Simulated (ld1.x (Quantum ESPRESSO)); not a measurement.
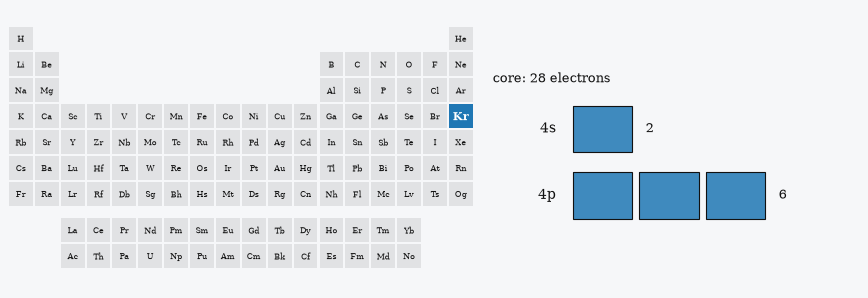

Figure 1. Left, the place of krypton in the periodic table; right, the valence shells of the reference configuration: a box for each of the 2l + 1 orbitals, shaded by the share of the shell that is filled, with the electron count at the right.

## Pseudopotential generation for Kr (part 1 of 2)

- system: krypton (Kr, Z = 36), core [Ar] 3d10, reference valence 4s2 4p6, valence charge 8.
- method: TM potential, BP86, scalar-relativistic, made with ld1.x (Quantum ESPRESSO) 7.5

**Input**
```
 &input
   title='Kr', zed=36., rel=1, dft='BP', iswitch=3,
   config='[Ar] 3d10 4s2 4p6',
   nld=2, rlderiv=1.50, eminld=-4.0, emaxld=5.0, deld=0.02
 /
 &inputp
   pseudotype=2, tm=.true., lloc=0,
   nlcc=.true., rcore=0.85,
   file_pseudopw='Kr.UPF', file_wfcaegen='ae.wfc', file_wfcncgen='nc.wfc', file_beta='beta', file_chi='chi'
 /
2
4P  2  1   6.00   0.00  1.10  1.10  0.0
4S  1  0   2.00   0.00  1.35  1.35  0.0
 &test
   configts(1)='4s2 4p6'
 /
```

**Input of the test run**
```
 &input
   title='Kr', zed=36., rel=1, dft='BP', iswitch=2,
   config='[Ar] 3d10 4s2 4p6'
 /
 &test
   file_pseudo='Kr.UPF', nconf=7,
   configts(1)='4s2 4p6',
   configts(2)='4s2 4p5',
   configts(3)='4s2 4p4',
   configts(4)='4s2 4p3',
   configts(5)='4s2 4p5.5',
   configts(6)='4s2 4p2',
   configts(7)='4s1 4p6'
 /
```

Run as:
```bash
ld1.x < Kr.in > Kr.out
```

**Log**
```
     Program LD1 v.7.5
     --------------------------- All-electron run ----------------------------

     Kr
     scalar relativistic calculation

     atomic number is 36.00
     dft =BP   lsd =0 sic =0 latt =0  beta=0.20 tr2=1.0E-14
     Exchange-correlation= BP
                           (   1   1   1   1   0   0   0)
     mesh =1217 r(mesh) = 101.13751 a.u. xmin = -7.00 dx = 0.01250
     1 Ry =  13.60569312 eV, c = 137.03599908

     n l     nl                  e(Ry)          e(Ha)          e(eV)
     1 0     1S 1( 2.00)     -1040.9131      -520.4566    -14162.3447
     2 0     2S 1( 2.00)      -137.0789       -68.5395     -1865.0540
     2 1     2P 1( 6.00)      -121.2001       -60.6000     -1649.0109
     3 0     3S 1( 2.00)       -19.4092        -9.7046      -264.0762
     3 1     3P 1( 6.00)       -14.3551        -7.1776      -195.3116
     3 2     3D 1(10.00)        -5.9937        -2.9968       -81.5480
     4 0     4S 1( 2.00)        -1.7028        -0.8514       -23.1679
     4 1     4P 1( 6.00)        -0.6869        -0.3435        -9.3462

     final scf error:  6.5E-15 reached in  31 iterations

     Etot =   -5581.950599 Ry,   -2790.975300 Ha,  -75946.306880 eV

     Ekin =    5709.598582 Ry,    2854.799291 Ha,   77683.046162 eV
     Encl =  -13461.810232 Ry,   -6730.905116 Ha, -183157.258898 eV
     Eh   =    2364.644084 Ry,    1182.322042 Ha,   32172.621758 eV
     Exc  =    -194.383033 Ry,     -97.191517 Ha,   -2644.715902 eV

     normalization and overlap integrals

     s(1S/1S) =  1.000000  <r> =   0.0415  <r2> =    0.0023  r(max) =   0.0271
     s(2S/2S) =  1.000000  <r> =   0.1835  <r2> =    0.0397  r(max) =   0.1540
     s(2P/2P) =  1.000000  <r> =   0.1601  <r2> =    0.0314  r(max) =   0.1229
     s(3S/3S) =  1.000000  <r> =   0.5303  <r2> =    0.3233  r(max) =   0.4684
     s(3P/3P) =  1.000000  <r> =   0.5406  <r2> =    0.3420  r(max) =   0.4625
     s(3D/3D) =  1.000000  <r> =   0.5559  <r2> =    0.3810  r(max) =   0.4133
     s(4S/4S) =  1.000000  <r> =   1.5709  <r2> =    2.8314  r(max) =   1.3384
     s(4P/4P) =  1.000000  <r> =   1.9435  <r2> =    4.4471  r(max) =   1.5550

     ------------------------ End of All-electron run ------------------------

     --------------------- Generating NC pseudopotential ---------------------

      Generating local pot.: lloc=0, matching radius rcloc =   1.3500

      Computing core charge for nlcc:

       r > 0.85 : true rho core
       r < 0.85 : rho core = a sin(br)/r    a=  23.42  b=   3.10

      Integrated core pseudo-charge :   8.75

      Wfc   4P  rcut= 1.096  Using Troullier-Martins method

     ------------------- End of pseudopotential generation -------------------

     --------------------------- All-electron run ----------------------------

     Kr
     scalar relativistic calculation

     atomic number is 36.00
     dft =BP   lsd =0 sic =0 latt =0  beta=0.20 tr2=1.0E-14
     Exchange-correlation= BP
                           (   1   1   1   1   0   0   0)
     mesh =1217 r(mesh) = 101.13751 a.u. xmin = -7.00 dx = 0.01250
     1 Ry =  13.60569312 eV, c = 137.03599908

     n l     nl                  e(Ry)          e(Ha)          e(eV)
     1 0     1S 1( 2.00)     -1040.9131      -520.4566    -14162.3447
     2 0     2S 1( 2.00)      -137.0789       -68.5395     -1865.0540
     2 1     2P 1( 6.00)      -121.2001       -60.6000     -1649.0109
     3 0     3S 1( 2.00)       -19.4092        -9.7046      -264.0762
     3 1     3P 1( 6.00)       -14.3551        -7.1776      -195.3116
     3 2     3D 1(10.00)        -5.9937        -2.9968       -81.5480
     4 0     4S 1( 2.00)        -1.7028        -0.8514       -23.1679
     4 1     4P 1( 6.00)        -0.6869        -0.3435        -9.3462

     final scf error:  6.5E-15 reached in  31 iterations

     Etot =   -5581.950599 Ry,   -2790.975300 Ha,  -75946.306880 eV

     Ekin =    5709.598582 Ry,    2854.799291 Ha,   77683.046162 eV
     Encl =  -13461.810232 Ry,   -6730.905116 Ha, -183157.258898 eV
     Eh   =    2364.644084 Ry,    1182.322042 Ha,   32172.621758 eV
     Exc  =    -194.383033 Ry,     -97.191517 Ha,   -2644.715902 eV

     normalization and overlap integrals

     s(1S/1S) =  1.000000  <r> =   0.0415  <r2> =    0.0023  r(max) =   0.0271
     s(2S/2S) =  1.000000  <r> =   0.1835  <r2> =    0.0397  r(max) =   0.1540
     s(2P/2P) =  1.000000  <r> =   0.1601  <r2> =    0.0314  r(max) =   0.1229
     s(3S/3S) =  1.000000  <r> =   0.5303  <r2> =    0.3233  r(max) =   0.4684
     s(3P/3P) =  1.000000  <r> =   0.5406  <r2> =    0.3420  r(max) =   0.4625
     s(3D/3D) =  1.000000  <r> =   0.5559  <r2> =    0.3810  r(max) =   0.4133
     s(4S/4S) =  1.000000  <r> =   1.5709  <r2> =    2.8314  r(max) =   1.3384
     s(4P/4P) =  1.000000  <r> =   1.9435  <r2> =    4.4471  r(max) =   1.5550

     ------------------------ End of All-electron run ------------------------

     Computing logarithmic derivative in   1.50720
     Computing logarithmic derivative in   1.50720
     Computing the partial wave expansion
       no projector for channel:   0
     R is outside the sphere for l=    1 j= 0.00

     ---------------------- Testing the pseudopotential ----------------------

     Kr
     scalar relativistic calculation

     atomic number is 36.00   valence charge is  8.00
     dft =BP   lsd =0 sic =0 latt =0  beta=0.20 tr2=1.0E-14
     mesh =1217 r(mesh) = 101.13751 xmin = -7.00 dx = 0.01250

     n l     nl             e AE (Ry)        e PS (Ry)    De AE-PS (Ry)
     1 0     4S   1( 2.00)       -1.70281       -1.70283        0.00002
     2 1     4P   1( 6.00)       -0.68693       -0.68689       -0.00004

     eps = 7.0E-15  iter = 20

     Etot =   -5581.950599 Ry,   -2790.975300 Ha,  -75946.306880 eV
     Etotps =   -55.741726 Ry,     -27.870863 Ha,    -758.404816 eV

     Ekin =      12.902096 Ry,       6.451048 Ha,     175.541961 eV
     Encl =     -71.380012 Ry,     -35.690006 Ha,    -971.174533 eV
     Ehrt =      31.286186 Ry,      15.643093 Ha,     425.670252 eV
     Ecxc =     -26.222843 Ry,     -13.111421 Ha,    -356.779949 eV
     (Ecc =     -18.537549 Ry,      -9.268775 Ha,    -252.216208 eV)
     Epseu=      -2.327154 Ry,      -1.163577 Ha,     -31.662548 eV

     ---------------------- End of pseudopotential test ----------------------
```

**Output of the test run (extracts)**
```
     ---------------------- Testing the pseudopotential ----------------------

     Kr
     scalar relativistic calculation

     atomic number is 36.00   valence charge is  8.00
     dft =BP   lsd =0 sic =0 latt =0  beta=0.20 tr2=1.0E-14
     mesh =1217 r(mesh) = 101.13751 xmin = -7.00 dx = 0.01250

     n l     nl             e AE (Ry)        e PS (Ry)    De AE-PS (Ry)
     1 0     4S   1( 2.00)       -1.70281       -1.70283        0.00002
     2 1     4P   1( 6.00)       -0.68693       -0.68689       -0.00004

     eps = 8.7E-15  iter = 20

     Etot =   -5581.950599 Ry,   -2790.975300 Ha,  -75946.306880 eV
     Etotps =   -55.741726 Ry,     -27.870863 Ha,    -758.404815 eV

     Ekin =      12.902096 Ry,       6.451048 Ha,     175.541961 eV
     Encl =     -71.380012 Ry,     -35.690006 Ha,    -971.174533 eV
     Ehrt =      31.286186 Ry,      15.643093 Ha,     425.670252 eV
     Ecxc =     -26.222843 Ry,     -13.111421 Ha,    -356.779948 eV
     (Ecc =     -18.537549 Ry,      -9.268775 Ha,    -252.216208 eV)
     Epseu=      -2.327154 Ry,      -1.163577 Ha,     -31.662546 eV

     ---------------------- End of pseudopotential test ----------------------

     ---------------------- Testing the pseudopotential ----------------------

     Kr
     scalar relativistic calculation

     atomic number is 36.00   valence charge is  8.00
     dft =BP   lsd =0 sic =0 latt =0  beta=0.20 tr2=1.0E-14
     mesh =1217 r(mesh) = 101.13751 xmin = -7.00 dx = 0.01250

     n l     nl             e AE (Ry)        e PS (Ry)    De AE-PS (Ry)
     1 0     4S   1( 2.00)       -2.50646       -2.50974        0.00328
     2 1     4P   1( 5.00)       -1.44421       -1.44625        0.00204

     eps = 3.4E-16  iter =  9

     Etot =   -5580.893103 Ry,   -2790.446551 Ha,  -75931.918908 eV
     Etotps =   -54.683113 Ry,     -27.341556 Ha,    -744.001653 eV
     dEtot_ae =       1.057496 Ry
     dEtot_ps =       1.058613 Ry,   Delta E=      -0.001116 Ry

     Ekin =      11.912047 Ry,       5.956023 Ha,     162.071651 eV
     Encl =     -64.720426 Ry,     -32.360213 Ha,    -880.566259 eV
     Ehrt =      25.296596 Ry,      12.648298 Ha,     344.177716 eV
     Ecxc =     -25.465427 Ry,     -12.732713 Ha,    -346.474782 eV
     (Ecc =     -18.537549 Ry,      -9.268775 Ha,    -252.216208 eV)
     Epseu=      -1.705902 Ry,      -0.852951 Ha,     -23.209979 eV

     ---------------------- End of pseudopotential test ----------------------

     ---------------------- Testing the pseudopotential ----------------------

     Kr
     scalar relativistic calculation

     atomic number is 36.00   valence charge is  8.00
     dft =BP   lsd =0 sic =0 latt =0  beta=0.20 tr2=1.0E-14
     mesh =1217 r(mesh) = 101.13751 xmin = -7.00 dx = 0.01250

     n l     nl             e AE (Ry)        e PS (Ry)    De AE-PS (Ry)
     1 0     4S   1( 2.00)       -3.39644       -3.40401        0.00757  !
     2 1     4P   1( 4.00)       -2.28522       -2.28981        0.00459

     eps = 1.8E-16  iter =  9

     Etot =   -5579.034920 Ry,   -2789.517460 Ha,  -75906.637043 eV
     Etotps =   -52.821267 Ry,     -26.410634 Ha,    -718.669956 eV
     dEtot_ae =       2.915679 Ry
     dEtot_ps =       2.920458 Ry,   Delta E=      -0.004779 Ry

     Ekin =      10.628462 Ry,       5.314231 Ha,     144.607596 eV
     Encl =     -57.199843 Ry,     -28.599922 Ha,    -778.243514 eV
     Ehrt =      19.489345 Ry,       9.744673 Ha,     265.166050 eV
     Ecxc =     -24.607522 Ry,     -12.303761 Ha,    -334.802394 eV
     (Ecc =     -18.537549 Ry,      -9.268775 Ha,    -252.216208 eV)
     Epseu=      -1.131710 Ry,      -0.565855 Ha,     -15.397694 eV

     ---------------------- End of pseudopotential test ----------------------

     ---------------------- Testing the pseudopotential ----------------------

     Kr
     scalar relativistic calculation

     atomic number is 36.00   valence charge is  8.00
     dft =BP   lsd =0 sic =0 latt =0  beta=0.20 tr2=1.0E-14
     mesh =1217 r(mesh) = 101.13751 xmin = -7.00 dx = 0.01250

     n l     nl             e AE (Ry)        e PS (Ry)    De AE-PS (Ry)
     1 0     4S   1( 2.00)       -4.35552       -4.36748        0.01196  !
     2 1     4P   1( 3.00)       -3.19423       -3.20066        0.00643  !

     eps = 8.6E-15  iter =  8

     Etot =   -5576.300838 Ry,   -2788.150419 Ha,  -75869.437962 eV
     Etotps =   -50.081077 Ry,     -25.040539 Ha,    -681.387770 eV
     dEtot_ae =       5.649761 Ry
     dEtot_ps =       5.660648 Ry,   Delta E=      -0.010887 Ry

     Ekin =       9.097889 Ry,       4.548945 Ha,     123.783087 eV
     Encl =     -48.965030 Ry,     -24.482515 Ha,    -666.203170 eV
     Ehrt =      14.139734 Ry,       7.069867 Ha,     192.380885 eV
     Ecxc =     -23.683077 Ry,     -11.841538 Ha,    -322.224673 eV
     (Ecc =     -18.537549 Ry,      -9.268775 Ha,    -252.216208 eV)
     Epseu=      -0.670594 Ry,      -0.335297 Ha,      -9.123899 eV

     ---------------------- End of pseudopotential test ----------------------

     ---------------------- Testing the pseudopotential ----------------------

     Kr
     scalar relativistic calculation

     atomic number is 36.00   valence charge is  8.00
     dft =BP   lsd =0 sic =0 latt =0  beta=0.20 tr2=1.0E-14
     mesh =1217 r(mesh) = 101.13751 xmin = -7.00 dx = 0.01250

     n l     nl             e AE (Ry)        e PS (Ry)    De AE-PS (Ry)
     1 0     4S   1( 2.00)       -2.09235       -2.09381        0.00146
     2 1     4P   1( 5.50)       -1.05376       -1.05463        0.00087

     eps = 5.6E-16  iter = 12

     Etot =   -5581.516559 Ry,   -2790.758280 Ha,  -75940.401469 eV
     Etotps =   -55.307412 Ry,     -27.653706 Ha,    -752.495675 eV
     dEtot_ae =       0.434040 Ry
     dEtot_ps =       0.434314 Ry,   Delta E=      -0.000274 Ry

     Ekin =      12.448927 Ry,       6.224464 Ha,     169.376282 eV
     Encl =     -68.169577 Ry,     -34.084788 Ha,    -927.494339 eV
     Ehrt =      28.290695 Ry,      14.145348 Ha,     384.914520 eV
     Ecxc =     -25.859424 Ry,     -12.929712 Ha,    -351.835385 eV
     (Ecc =     -18.537549 Ry,      -9.268775 Ha,    -252.216208 eV)
     Epseu=      -2.018034 Ry,      -1.009017 Ha,     -27.456754 eV

     ---------------------- End of pseudopotential test ----------------------
```

(Continued in part 2.) Outcome of the run: generated, with a ghost state.

The calculation behind this needed 1.1 s (wall time) on one thread (processor not recorded).
